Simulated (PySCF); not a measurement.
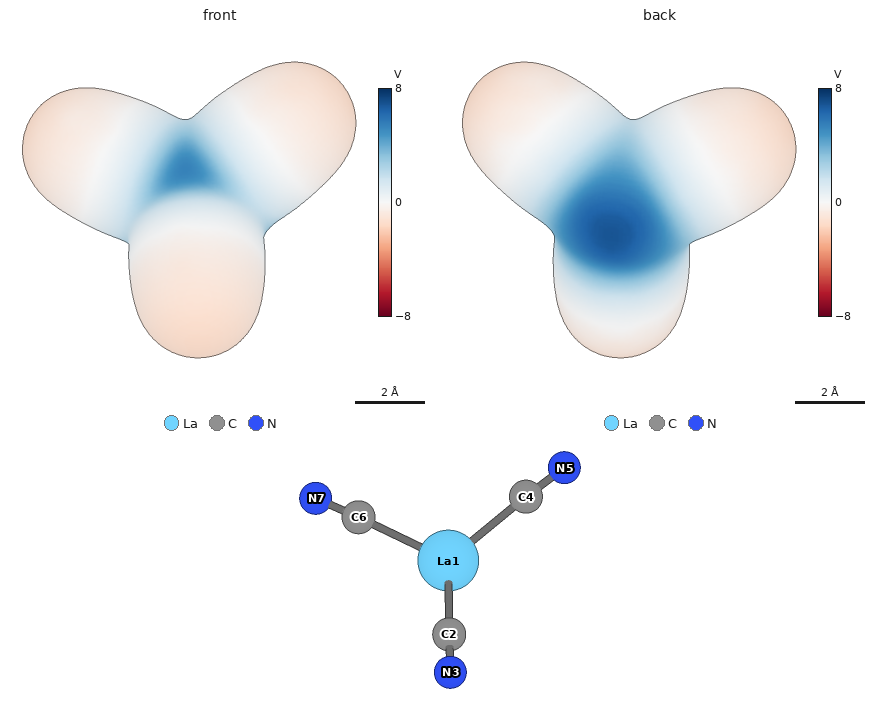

*C₃LaN₃ (La(CN)3). The molecular electrostatic potential painted on the density surface at 0.001 e/bohr³, seen from the front and from behind; the colour scale runs from red (negative) to blue (positive). The bare structure is drawn below in the same view.*

Core potentials replace the inner electrons of La.

The calculation used PySCF, RKS BP86, La lcecp-1-SVP with ECP46, C def2-SVP, N def2-SVP; non-relativistic Hamiltonian with scalar-relativistic core potentials where named; density fitting.

Input

```
mol = gto.M(atom='''
La     0.00000    -0.00000    -0.38250
C      2.40894     0.00000     0.18021
N      3.57878     0.00000     0.34860
C     -1.20447     2.08620     0.18021
N     -1.78939     3.09932     0.34860
C     -1.20447    -2.08620     0.18021
N     -1.78939    -3.09932     0.34860''',
    basis={'La': 'lcecp-1-SVP', 'C': 'def2-SVP', 'N': 'def2-SVP'},
    ecp={'La': 'lcecp-1-SVP'},
    charge=0, spin=0)
mf = dft.RKS(mol, xc='B88,P86')
mf.grids.atom_grid = (75, 302)  # f atoms: at least (60, 302), unpruned
mf = mf.density_fit()  # La AutoAux, C def2-universal-JKFIT, N def2-universal-JKFIT
mf.conv_tol = 1e-09; mf.max_cycle = 55
mf.kernel(dm0)
```

Launched as:

```sh
OMP_NUM_THREADS=2 python run.py
```

Q: Describe the electrostatic potential map.

A: The most negative region (about −1.4 V) lies over N3, N5 and N7, the most positive (about +6.7 V) over La1.

Q: What dipole moment does the calculation give?

A: Its dipole moment is 4.88 D.

The PySCF run behind this (7 atoms in its input) took 9.3 s (wall time) on 2 threads of AMD EPYC 9R45 (Zen 5). The host was shared, so the time is rough.
